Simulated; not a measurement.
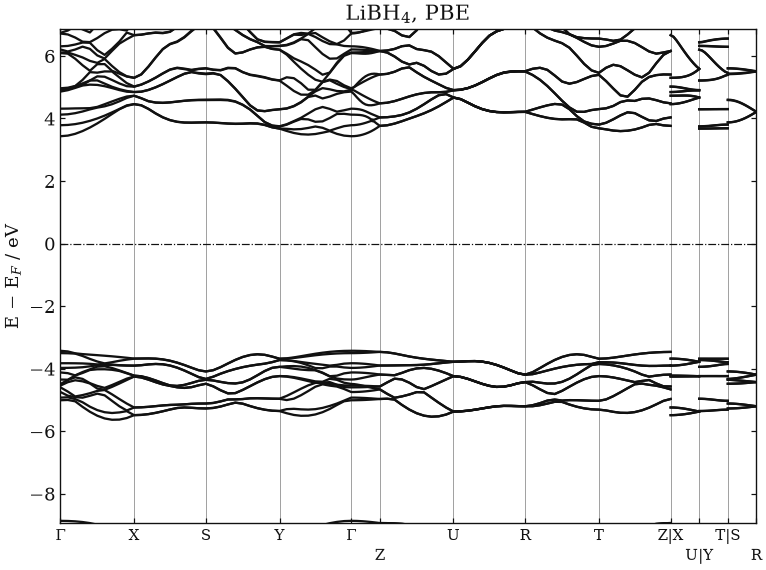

Band structure. Energies are counted from the Fermi level.

**What lattice type does the k path imply?**

A primitive orthorhombic lattice: the path Γ–X–S–Y–Γ–Z–U–R–T–Z|X–U|Y–T|S–R runs through the special points of its Brillouin zone.

Structure: LiBH4, space group Pmc2_1 (No. 26), 24 atoms in the cell.

DFT PBE, scalar-relativistic, plane waves, PAW, no spin polarisation, 6×6×2 k mesh.

**Metal, semiconductor or insulator, and what is the gap?**

An insulator. The gap along this path is 6.86 eV and direct: both edges lie at Γ.

**What are the direct gaps at U, X and Γ?**

The direct gaps are 8.45 eV at U, 8.14 eV at X and 6.86 eV at Γ.

**How many bands meet at the valence-band top?**

The top valence level at Γ is a single band, not degenerate (spin aside). The next level lies only 0.07 eV lower.

**How much do the top valence band and the lowest conduction band disperse along the path?**

The top valence band spans 0.8 eV and the lowest conduction band 1.2 eV.

The structure is an invented one, so it need not be a known or stable phase.

The PBE single point behind this (24 atoms in its input) took 8.6 min of wall time on one thread of Arm Neoverse N1, with a peak memory of 1.3 GiB. The command was `dft run input.yaml --threads 1 --pin off --max-ram 2560MiB --backend cpu --events-out ev --progress --plain --runs-dir out`. The host was shared with other jobs. The program was a development build.
